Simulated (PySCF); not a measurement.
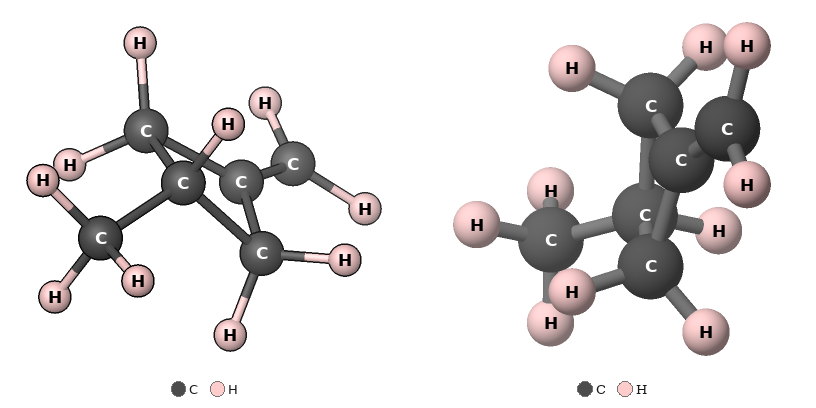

Both panels show the same species.

The geometry was computed by an optimisation with PBE0-D3(BJ)/def2-SVP. No frequency run is at hand to confirm it as a minimum.

Description:

Formula C₆H₁₀. As SMILES it reads `C=C1CC(C)C1`. Independent rings (smallest set): 1 of 4 members. Among its groups: alkene. This geometry has Cs symmetry. Coordination, clear cases only: 1 C trigonal planar; 1 C tetrahedral.

The parts below concern this one geometry. Atoms keep their numbers from picture to picture.

### Shape

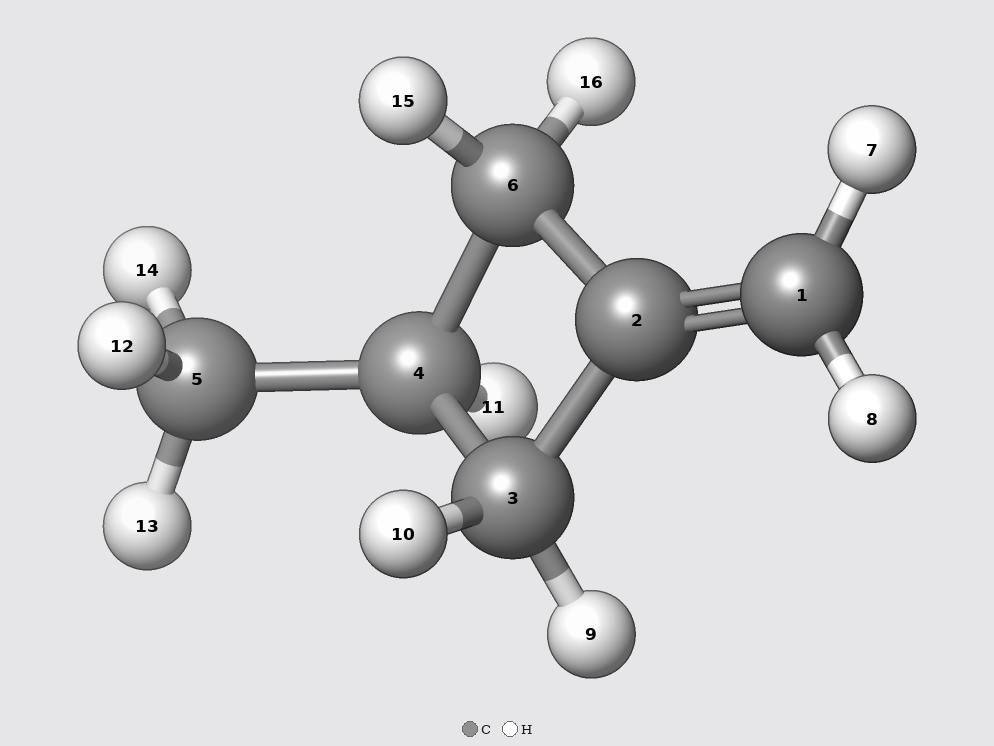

The atoms are numbered. No frequency run is at hand to confirm it as a minimum.

List the bonds and their lengths.

| bond | length (Å) | order |
| --- | --- | --- |
| C1–C2 | 1.330 | double |
| C1–H7 | 1.094 | single |
| C1–H8 | 1.094 | single |
| C2–C3 | 1.512 | single |
| C2–C6 | 1.512 | single |
| C3–C4 | 1.552 | single |
| C3–H9 | 1.101 | single |
| C3–H10 | 1.104 | single |
| C4–C5 | 1.512 | single |
| C4–C6 | 1.552 | single |
| C4–H11 | 1.102 | single |
| C5–H12 | 1.103 | single |
| C5–H13 | 1.102 | single |
| C5–H14 | 1.102 | single |
| C6–H15 | 1.104 | single |
| C6–H16 | 1.101 | single |

### NMR shielding

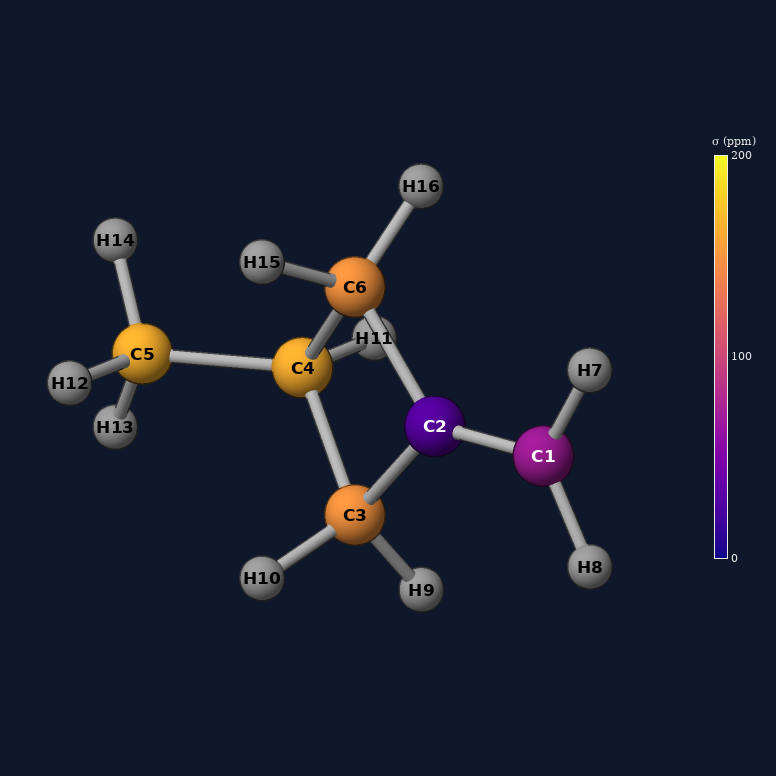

Atoms are coloured by their isotropic NMR shieldings (C only, the others grey). No frequency run is at hand to confirm it as a minimum. Properties computed with GIAO LC-wPBE/pcSseg-1 NMR shielding, non-relativistic, gas phase (PySCF 2.14.0).

Question: Which C atom is the most shielded (lowest chemical shift)?

Answer: C5 (166.4 ppm).

Question: Which C atom is the least shielded (highest chemical shift)?

Answer: C2 (31.7 ppm).

Question: How wide is the range of C shifts?

Answer: 134.7 ppm.

Give the isotropic NMR shieldings of the C atoms atom by atom.

| atom | σ (ppm) |
| --- | --- |
| C1 | 70.9 |
| C2 | 31.7 |
| C3 | 150.1 |
| C4 | 164.9 |
| C5 | 166.4 |
| C6 | 150.1 |

### Electronic properties

No frequency run is at hand to confirm it as a minimum. Properties computed with B97-2/pcSseg-1, gas phase (PySCF 2.14.0).

Predict the main results.

- dipole moment: 0.66 D
- HOMO energy (Kohn–Sham orbital): −6.73 eV
- LUMO energy (Kohn–Sham orbital): 0.28 eV
- HOMO–LUMO gap: 7.02 eV

### Ring current

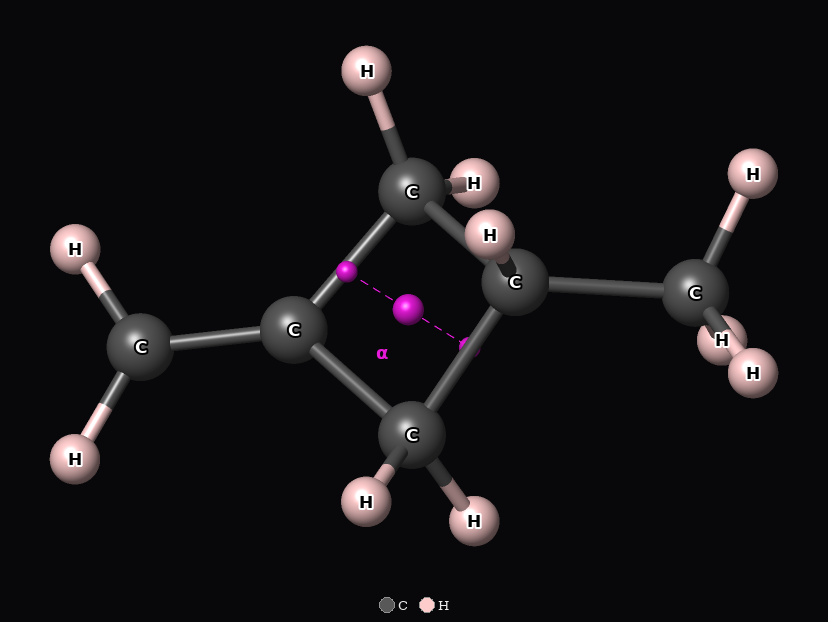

The small points mark where nucleus-independent chemical shifts (NICS) were computed: at the centre of each lettered ring and 1 Å above and below it. No frequency run is at hand to confirm it as a minimum. Level of theory: GIAO LC-wPBE/pcSseg-1 NMR shielding, non-relativistic, gas phase (PySCF 2.14.0).

Give NICS(0), NICS(1) and the out-of-plane component NICS(1)zz for each ring (means of the two sides).

```json
{"ring": "α", "members": "C4", "NICS(0)": "1.0", "NICS(1)": "−1.6", "NICS(1)zz": "1.8"}
```

Values in ppm.

Wall times with 16 atoms in the input: B97-2/pcSseg-1 NMR shielding, 12 s; LC-wPBE/pcSseg-1 NMR shielding, 22 s; PBE0-D3(BJ)/def2-SVP geometry optimisation, 40 s. They ran on one thread of Arm Neoverse V2. Each time covers all that its run computed. The hosts were shared with other jobs.
